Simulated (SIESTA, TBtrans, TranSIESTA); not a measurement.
# Transport through 5 Os atoms in a W chain, part 3 of 5

Aim: the current through 5 Os atoms in a W chain as the bias grows, with the potential solved under bias. The current runs along the third cell vector; the first and last atoms are layers of the leads.

SIESTA 5.4.2, TranSIESTA 5.4.2 and TBtrans 5.4.2; PBEsol, numerical atomic orbitals (DZP), PseudoDojo norm-conserving files converted to PSML; Green functions with half-infinite leads (the session's first sound run).

So far, transmission at the Fermi level: step 4 (transmission at zero bias) 5.37. Also open channels of the lead: step 4 6.00.

## 5. The open system under bias

This step: PBEsol, numerical atomic orbitals (DZP), PseudoDojo norm-conserving files converted to PSML; open system by non-equilibrium Green functions (TranSIESTA 5.4.2).

The lower lead's level is set to -0.15 eV and the upper one's to +0.15 eV. The run starts from the density of the voltage before, since a large jump in bias often fails to converge.

File DEV.fdf:

```
SystemLabel DEV
NumberOfAtoms 17
NumberOfSpecies 2
%block ChemicalSpeciesLabel
  1 74 W
  2 76 Os
%endblock ChemicalSpeciesLabel
LatticeConstant 1.0 Ang
%block LatticeVectors
  9.000000 0.000000 0.000000
  0.000000 9.000000 0.000000
  0.000000 0.000000 38.371200
%endblock LatticeVectors
AtomicCoordinatesFormat Ang
%block AtomicCoordinatesAndAtomicSpecies
  4.500000 4.500000 1.125000 1
  4.500000 4.500000 3.375000 1
  4.500000 4.500000 5.625000 1
  4.500000 4.500000 7.875000 1
  4.500000 4.500000 10.125000 1
  4.500000 4.500000 12.375000 1
  4.500000 4.500000 14.625600 2
  4.500000 4.500000 16.905600 2
  4.500000 4.500000 19.185600 2
  4.500000 4.500000 21.465600 2
  4.500000 4.500000 23.745600 2
  4.500000 4.500000 25.996200 1
  4.500000 4.500000 28.246200 1
  4.500000 4.500000 30.496200 1
  4.500000 4.500000 32.746200 1
  4.500000 4.500000 34.996200 1
  4.500000 4.500000 37.246200 1
%endblock AtomicCoordinatesAndAtomicSpecies
XC.Functional GGA
XC.Authors PBEsol
PAO.BasisSize DZP
PAO.EnergyShift 0.01 Ry
PAO.SplitNorm 0.15
Mesh.Cutoff 300 Ry
ElectronicTemperature 300 K
Spin non-polarized
MaxSCFIterations 120
SCF.MustConverge true
SCF.DM.Tolerance 0.002
SCF.H.Tolerance 0.03 eV
TS.SCF.DM.Tolerance 0.0001
TS.SCF.H.Tolerance 3.675e-04 Ry
SCF.Mixer.Method Pulay
SCF.Mixer.Weight 0.1
SCF.Mixer.History 4
WriteMullikenPop 1
%block kgrid.MonkhorstPack
  1 0 0 0.0
  0 1 0 0.0
  0 0 4 0.0
%endblock kgrid.MonkhorstPack
%block TS.Elecs
  Left
  Right
%endblock TS.Elecs
%block TS.Elec.Left
  HS ELEC.TSHS
  DM-init bulk
  chemical-potential Left
  semi-inf-direction -A3
  electrode-position 1
  bulk true
  Eta 0.0001 eV
  Out-of-core true
  tbt.Out-of-core false
%endblock TS.Elec.Left
%block TS.Elec.Right
  HS ELEC.TSHS
  DM-init bulk
  chemical-potential Right
  semi-inf-direction +A3
  electrode-position end -1
  bulk true
  Eta 0.0001 eV
  Out-of-core true
  tbt.Out-of-core false
%endblock TS.Elec.Right
%block TS.ChemPots
  Left
  Right
%endblock TS.ChemPots
%block TS.ChemPot.Left
  mu V/2
  contour.eq
    begin
      C-Left
      T-Left
    end
%endblock TS.ChemPot.Left
%block TS.Contour.C-Left
  part circle
  from -110.0 eV + V/2 to -10 kT + V/2
  points 40
  method g-legendre
%endblock TS.Contour.C-Left
%block TS.Contour.T-Left
  part tail
  from prev to inf
  points 10
  method g-fermi
%endblock TS.Contour.T-Left
%block TS.ChemPot.Right
  mu -V/2
  contour.eq
    begin
      C-Right
      T-Right
    end
%endblock TS.ChemPot.Right
%block TS.Contour.C-Right
  part circle
  from -110.0 eV - V/2 to -10 kT - V/2
  points 40
  method g-legendre
%endblock TS.Contour.C-Right
%block TS.Contour.T-Right
  part tail
  from prev to inf
  points 10
  method g-fermi
%endblock TS.Contour.T-Right
TS.Elecs.Neglect.Principal true
TS.Contours.Eq.Pole 2.5 eV
%block TS.Contours.nEq
  neq
%endblock TS.Contours.nEq
%block TS.Contour.nEq.neq
  part line
  from -|V|/2 - 5 kT to |V|/2 + 5 kT
  delta 0.02 eV
  method mid-rule
%endblock TS.Contour.nEq.neq
SaveElectrostaticPotential true
DM.UseSaveDM true
SolutionMethod transiesta
TS.Voltage -0.3 eV
TS.SCF.dQ.Converge false
TS.Contours.nEq.Eta 0.005 eV
```

Command:

```
$ OMP_NUM_THREADS=1 mpirun -n 4 siesta DEV.fdf > main.scf-0.3.out
```

The program printed:

```text
[set-up: chosen lines alone; mixer, timer, moment and ruler lines and repeats of a warning are left out throughout]
                           *  WELCOME TO SIESTA  *
reinit: Reading from file DEV.fdf
reinit: System Label: DEV
Semicore shell(s) with  8 electrons included in the valence for W
Semicore shell(s) with  8 electrons included in the valence for Os
# WARNING: This information might be incomplete!
siesta: System type = chain
initatomlists: Number of atoms, orbitals, and projectors:     17   323   544
redata: Spin configuration                          = none
redata: Mesh Cutoff                                 =   300.0000 Ry
redata: Max. number of SCF Iter                     =      120
Total number of electrons:   248.000000
siesta: k-grid: Number of k-points = 3
ts: Voltage                                         =   -0.3000 Volts
ts: Electronic temperature                          =  300.000000 K
ts: Solution method                                 =    BTD
ts:           >> Electrodes <<
ts: >> Left
ts:   Semi-infinite direction for electrode         = negative wrt. E3
ts:   Chemical shift                                =   -0.150000 eV
ts:   Electronic temperature                        =  300.000000 K
ts:   Bulk H, S in electrode region                 =    T
ts: >> Right
ts:   Semi-infinite direction for electrode         = positive wrt. E3
ts:   Chemical shift                                =    0.150000 eV
ts:   Electronic temperature                        =  300.000000 K
ts:   Bulk H, S in electrode region                 =    T
ts:            >> Residual contour <<
ts:    Number of poles                              =   16
ts:    Number of poles                              =   16
ts:          >> Equilibrium contour <<
ts:         >> non-Equilibrium contour <<
 Left principal cell is perfect!
 Right principal cell is perfect!
Attempting to read DM, EDM from TSDE file... Succeeded...
                     *  WELCOME TO TRANSIESTA  *
InitMesh: MESH = 96 x 96 x 400 = 3686400
InitMesh: Mesh cutoff (required, used) =   300.000   300.339 Ry
[...]
transiesta: Charge distribution, target =    248.00000
Total charge                  [Q]  :    248.02415
Device                        [D]  :    134.59353
Left                          [E1] :    54.55417
Left                 / device [C1] :     1.43821
Right                         [E2] :    54.55417
Right                / device [C2] :     1.43824
Other                         [O]  :      1.44583
Excess charge                [dQ]  :  2.41467E-02
ts-q:         D        E1        C1        E2        C2         dQ
ts-q:   134.724    54.554     1.403    54.554     1.444  0.126E+00
[...]
iscf     Eharris(eV)        E_KS(eV)     FreeEng(eV)     dDmax    Ef(eV) dHmax(eV)
ts-scf:    1   -45610.203794   -45612.028108   -45612.028108  0.105072 -3.742714  4.497781
ts-q:   132.758    54.554     1.317    54.554     1.456 -0.192E+01
ts-scf:    2   -45478.089374   -45571.319129   -45571.319129  0.490507 -3.742714 31.805638
ts-q:   135.007    54.554     1.473    54.554     1.430  0.465E+00
ts-scf:    3   -45631.728532   -45614.314947   -45614.314947  0.324132 -3.742714  5.999416
ts-q:   134.302    54.554     1.459    54.554     1.416 -0.269E+00
ts-scf:    4   -45606.217236   -45611.523760   -45611.523760  0.105147 -3.742714  3.949951
ts-q:   134.610    54.554     1.439    54.554     1.426  0.294E-01
ts-scf:    5   -45613.618138   -45612.871966   -45612.871966  0.061940 -3.742714  0.791876
ts-q:   134.565    54.554     1.442    54.554     1.429 -0.916E-02
ts-scf:    6   -45612.834796   -45612.983790   -45612.983790  0.063268 -3.742714  2.497031
ts-q:   134.666    54.554     1.448    54.554     1.423  0.909E-01
ts-scf:    7   -45613.414769   -45613.273722   -45613.273722  0.043205 -3.742714  0.865416
ts-q:   134.589    54.554     1.440    54.554     1.425  0.848E-02
ts-scf:    8   -45612.269640   -45612.807608   -45612.807608  0.013000 -3.742714  0.620409
ts-q:   134.562    54.554     1.441    54.554     1.422 -0.209E-01
ts-scf:    9   -45612.262900   -45612.543757   -45612.543757  0.011054 -3.742714  0.293557
ts-q:   134.669    54.554     1.441    54.554     1.425  0.897E-01
ts-scf:   10   -45613.649541   -45613.133927   -45613.133927  0.018234 -3.742714  1.017348
ts-q:   134.589    54.554     1.444    54.554     1.423  0.105E-01
ts-scf:   11   -45612.553018   -45612.859187   -45612.859187  0.016049
[... cut ...]
[...]
ts-q:   134.594    54.554     1.443    54.554     1.423  0.141E-01
[... further lines left out ...]
ts-q:   134.602    54.554     1.444    54.554     1.423  0.233E-01
ts-scf:   48   -45612.886165   -45612.855954   -45612.855954  0.001258 -3.742714  0.050452
ts-q:   134.602    54.554     1.443    54.554     1.423  0.224E-01
ts-scf:   49   -45612.810156   -45612.833186   -45612.833186  0.000732 -3.742714  0.007411
ts-q:   134.605    54.554     1.444    54.554     1.423  0.254E-01
ts-scf:   50   -45612.874076   -45612.853774   -45612.853774  0.000613 -3.742714  0.030691
ts-q:   134.603    54.554     1.444    54.554     1.423  0.239E-01
ts-scf:   51   -45612.833921   -45612.843803   -45612.843803  0.000651 -3.742714  0.004901
ts-q:   134.604    54.554     1.444    54.554     1.423  0.242E-01
ts-scf:   52   -45612.838789   -45612.841270   -45612.841270  0.000341 -3.742714  0.014685
ts-q:   134.602    54.554     1.444    54.554     1.423  0.229E-01
ts-scf:   53   -45612.837072   -45612.839170   -45612.839170  0.000266 -3.742714  0.010394
ts-q:   134.602    54.554     1.443    54.554     1.423  0.229E-01
ts-scf:   54   -45612.828287   -45612.833769   -45612.833769  0.000216 -3.742714  0.009585
ts-q:   134.603    54.554     1.444    54.554     1.423  0.234E-01
ts-scf:   55   -45612.847392   -45612.840579   -45612.840579  0.000165 -3.742714  0.002801
ts-q:   134.603    54.554     1.443    54.554     1.423  0.234E-01
ts-scf:   56   -45612.838201   -45612.839377   -45612.839377  0.000118 -3.742714  0.004723
ts-q:   134.603    54.554     1.444    54.554     1.423  0.237E-01
ts-scf:   57   -45612.842592   -45612.840997   -45612.840997  0.000218 -3.742714  0.006191
ts-q:   134.603    54.554     1.444    54.554     1.423  0.231E-01
ts-scf:   58   -45612.835829   -45612.838404   -45612.838404  0.000114 -3.742714  0.002711
ts-q:   134.603    54.554     1.444    54.554     1.423  0.234E-01
ts-scf:   59   -45612.842304   -45612.840361   -45612.840361  0.000027 -3.742714  0.002215
SCF Convergence by DM+H criterion
max |DM_out - DM_in|         :     0.0000266277
max |H_out - H_in|      (eV) :     0.0022148833
     Q(TS) - Q(dev)          :     0.0233661827
SCF cycle converged after 59 iterations
[...]
siesta: E_KS(eV) =           -38394.8258
[...]
Max    1.330657    constrained
[...]
Max    1.330657    constrained
[...]
transiesta: Charge distribution, target =    248.00000
Total charge                  [Q]  :    248.02337
Device                        [D]  :    134.60279
Left                          [E1] :    54.55417
Left                 / device [C1] :     1.44352
Right                         [E2] :    54.55417
Right                / device [C2] :     1.42288
Other                         [O]  :      1.44583
Excess charge                [dQ]  :  2.33662E-02
[...]
siesta: Final energy (eV):
siesta:  Band Struct. =   -7861.082835
siesta:       Kinetic =   10574.427247
siesta:       Hartree =   27674.029313
siesta:         Edftu =       0.000000
siesta:       Eso     =       0.000000
siesta:    Ext. field =       0.000000
siesta:         Exch. =   -7562.163793
siesta:         Corr. =    -560.409895
siesta:     Bulk bias =       0.000000
siesta:   Exch.-corr. =   -8122.573689
siesta:  Ion-electron =  -68192.402941
siesta:       Ion-ion =    -328.305719
siesta:       Ekinion =       0.000000
siesta: D3 dispersion =       0.000000
siesta:         Total =  -38394.825789
ts:         E-dN  =       0.072553
ts:     Band Stru =   -4370.815125
ts:       Kinetic =    6096.422533
ts:      Ion-elec =  -70932.412799
ts:         Total =  -45612.840361
siesta:         Fermi =      -3.742714
siesta: Atomic forces (eV/Ang):
siesta:      1    0.000000    0.000000    0.211683
siesta:      2   -0.000000    0.000000   -0.035074
siesta:      3   -0.000000   -0.000000   -0.006963
siesta:      4   -0.000000   -0.000000   -1.128933
siesta:      5    0.000000    0.000000    0.851338
siesta:      6    0.000000   -0.000000    1.209172
siesta:      7    0.000000   -0.000000   -0.617817
siesta:      8    0.000000    0.000000    1.186230
siesta:      9    0.000000    0.000000    0.221580
siesta:     10   -0.000000    0.000000   -1.330657
siesta:     11   -0.000000    0.000000    0.269941
siesta:     12   -0.000000    0.000000   -0.585052
siesta:     13    0.000000    0.000000    0.276139
siesta:     14    0.000000    0.000000   -0.499817
siesta:     15   -0.000000    0.000000   -0.104831
siesta:     16   -0.000000   -0.000000    0.020771
siesta:     17   -0.000000   -0.000000    0.190479
siesta: ----------------------------------------
siesta:    Tot   -0.000000    0.000000    0.128190
[...]
WARNING: BASIS_ENTHALPY and BASIS_HARRIS_ENTHALPY files are deprecated. They will be removed in future releases.
[...]
Mulliken Atomic Populations:
Atom #   charge [q] valence [e]  Species
     1    -0.000000   14.000000  W
     2    -0.000000   14.000000  W
     3     0.000614   13.999386  W
     4     0.000540   13.999460  W
     5    -0.027110   14.027110  W
     6     0.065858   13.934142  W
     7    -0.048264   16.048264  Os
     8    -0.006713   16.006713  Os
     9     0.002598   15.997402  Os
    10     0.001230   15.998770  Os
    11    -0.053310   16.053310  Os
    12     0.067048   13.932952  W
    13    -0.037331   14.037331  W
    14     0.012998   13.987002  W
    15    -0.001524   14.001524  W
    16     0.000000   14.000000  W
    17     0.000000   14.000000  W
--------------------
 Total    -0.023366
[...]
dhscf: Vacuum level (max, mean) =    0.577848    0.169678 eV
[...]
Job completed
Job completed
```

Elapsed: 72 s, on 4 MPI ranks of Arm Neoverse V1, shared host; peak memory 1.2 GiB.

This step gave:

- excess charge of the open region: 0.0234 e

The potential energy less that at 0 V, bias -0.3 V oscillates, so the rows of the table below give means over windows of 5 Å about each position, cut where the curve ends. Its maxima inside the range that stand out by 2 % of the span (Å: eV): 5.1: -0.132, 13.4: 0.00378, 16.9: 0.0372, 19.2: 0.0248, 23.7: 0.0373, 30.7: 0.144. Its minima: 8.2: -0.150, 14.7: -0.0344, 18.1: -0.0129, 21.5: -0.0273, 24.9: -0.0124, 33.0: 0.130.

Electrostatic, mean over the points within 1.5 Å of the atoms' projections. Potential energy less that at 0 V, bias -0.3 V against z; means over each step:

| z (Å) | potential energy less that at 0 V, bias -0.3 V (eV) |
| --- | --- |
| 0 | -0.144 |
| 5 | -0.136 |
| 10 | -0.0804 |
| 15 | -0.00335 |
| 20 | -0.00365 |
| 25 | 0.0190 |
| 30 | 0.108 |
| 35 | 0.137 |

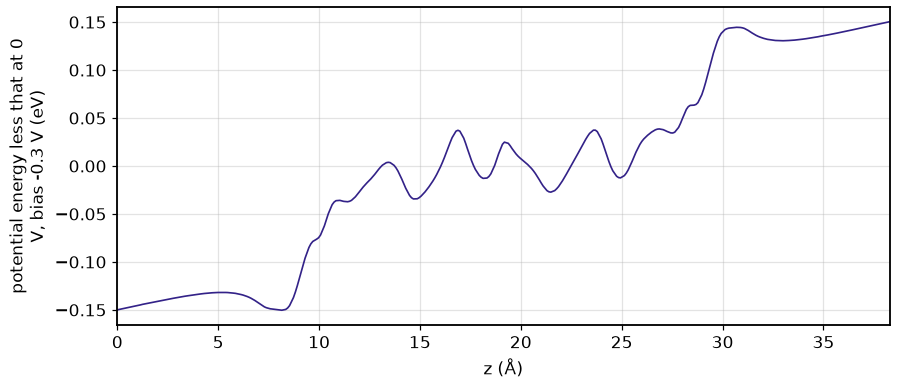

Potential energy less that at 0 V, bias -0.3 V against z.

The open region is not held to a fixed charge; it ends 0.023 electron over neutrality, which is small. Over a third of the bias falls in the electrode layers or within 2 Å of them; a longer scattering region was not tried.

## 6. Transmission and current under bias

This step: PBEsol, numerical atomic orbitals (DZP), PseudoDojo norm-conserving files converted to PSML; open system by non-equilibrium Green functions (TBtrans 5.4.2).

The transmission is formed anew from the Hamiltonian under bias, and the current is its integral weighted by the difference of the leads' Fermi functions.

File TBT.fdf:

```
TS.Voltage -0.3 eV
%block TBT.k
  1 0 0 0.0
  0 1 0 0.0
  0 0 1 0.0
%endblock TBT.k
%block TBT.Contour.line
  from -2.0125 eV to 2.0125 eV
  delta 0.025 eV
  method mid-rule
%endblock TBT.Contour.line
TBT.T.Bulk true
TBT.DOS.Gf true
TBT.T.Eig 3
TBT.Elecs.Eta 0.0001 eV
TBT.DOS.A true
TBT.Current.Orb true
%include DEV.fdf
```

Command:

```
$ OMP_NUM_THREADS=1 mpirun -n 4 tbtrans TBT.fdf > main.tbt-0.3.out
```

The program printed:

```text
[set-up: chosen lines alone; mixer, timer, moment and ruler lines and repeats of a warning are left out throughout]
                           *  WELCOME TO TBtrans  *
reinit: Reading from file TBT.fdf
reinit: System Label: DEV
tbt: Number of transport k-points = 1
tbt: Electronic temperature (reference)             =  300.0000 K
tbt: Voltage                                        =   -0.3000 Volts
tbt:           >> Electrodes <<
tbt: >> Left
tbt:   Chemical shift                               =   -0.150000 eV
tbt:   Electronic temperature                       =  300.000000 K
tbt:   Electrode self-energy imaginary Eta          =  0.1000E-03 eV
tbt: >> Right
tbt:   Chemical shift                               =    0.150000 eV
tbt:   Electronic temperature                       =  300.000000 K
tbt:   Electrode self-energy imaginary Eta          =  0.1000E-03 eV
ts:              >> TBtrans contour <<
 Left principal cell is perfect!
 Right principal cell is perfect!
Region (9): [A]-device
  [ 5 -- 13 ]
  [ 1 -- 4 ]
  [ 5 -- 7 ]
  [ 14 -- 17 ]
  [ 11 -- 13 ]
Region (3): [TRI] device region
tbt: [memory] sum of electrode and sparse: 1.640 MB
tbt: Estimated file size of DEV.TBT.nc: 9.972 MB
[...]
Currents (ensure entire Fermi function window):
Left -> Right, V [V] / I [A]: -.300000     V / -.632326E-04 A
Left -> Right, V [V] / P [W]: -.300000     V / -.938534E-05 W
```

Run time: 3.3 s. Hardware: 4 MPI ranks; peak memory 0.2 GiB.

This step gave:

* transmission at the Fermi level: 5.344
* current: -1.26e-4 A, both spins

One spin; bias -0.3 V. Table of transmission by energy, zero at the mean Fermi level:

| energy (eV) | transmission |
| --- | --- |
| -2.0000 | 3.75 |
| -1.7500 | 3.80 |
| -1.5000 | 3.84 |
| -1.2500 | 3.89 |
| -1.0000 | 3.94 |
| -0.7500 | 3.96 |
| -0.5000 | 4.89 |
| -0.2500 | 5.81 |
| 0.0000 | 5.34 |
| 0.2500 | 5.57 |
| 0.5000 | 3.79 |
| 0.7500 | 3.85 |
| 1.0000 | 3.50 |
| 1.2500 | 3.14 |
| 1.5000 | 2.81 |
| 1.7500 | 2.32 |
| 2.0000 | 1.66 |

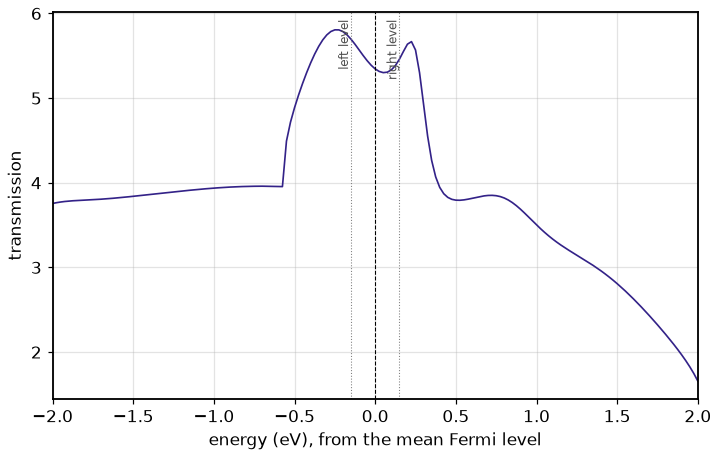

Transmission, plotted against energy.

The current is -126 μA for both spins, so I/V is 5.44 G0. TBtrans prints one spin, half of that. By hand: Landauer's sum over the window from -0.15 to 0.15 eV: T at five even points is 5.70, 5.50, 5.34, 5.31, 5.46, Simpson's rule gives a mean of 5.42, and I ≈ 77.48 µS × 5.42 × -0.3 V = -126 μA, with sharp Fermi edges.

(Part 3 of 5 ends here.)

[Logs are printed without paths, hosts, clocks, repeated set-up lines and the standing remarks that a program may print on its own settings, such as how far it seeks lower states.]

[Hosts, paths, dates, database ids (printed as entryN), source tags and the programs' standing remarks are cut or masked in the printed files.]

[The hand estimate by Mott's formula is printed only where it lies within 25 % of the full integral.]
